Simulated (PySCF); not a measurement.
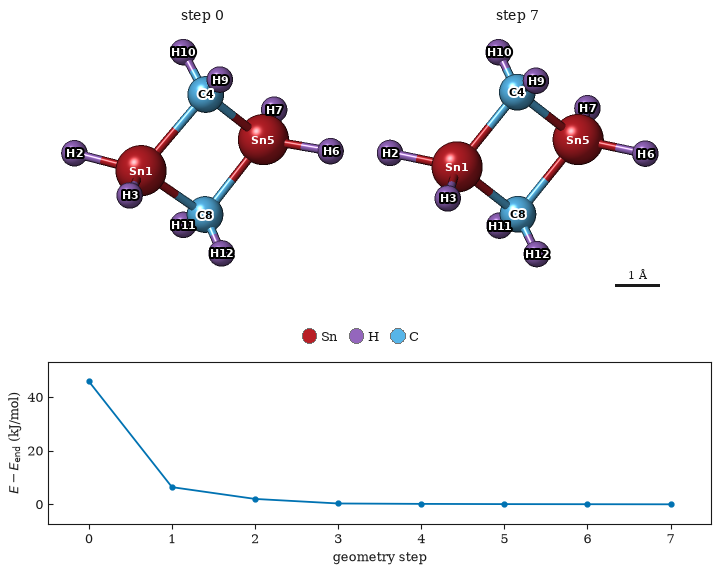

First and last geometry of a relaxation of C2H8Sn2, with the history of the run. Style: ball-and-stick. Shown at a tilt.

The start comes from GFN2-xTB. Its atoms were then displaced at random by about 0.03 Å.

Computed with PBE0-D3(BJ)/def2-SVP geometry optimisation, gas phase (PySCF). 

### What do the curves and the structures tell?

It converged. The largest move after the best rigid fit is that of H3, 0.13 Å. By element the largest moves are H 0.13 Å, C 0.10 Å, Sn 0.09 Å. Some distances before and after: Sn1–H3 1.574 → 1.718 Å, Sn1–C4 2.273 → 2.183 Å, C4–H10 1.179 → 1.100 Å, Sn5–H7 1.639 → 1.718 Å. Among the angles between lasting bonds that change: Sn5–C4–H9 123.1° → 113.9°, H9–C4–H10 102.5° → 108.6°, H3–Sn1–C8 119.7° → 114.2°. After 7 geometry steps the energy has fallen by 45.9 kJ/mol. The run took 2.9 min on 1 thread of Intel(R) Xeon(R) Processor @ 2.50GHz, with other jobs on the host.
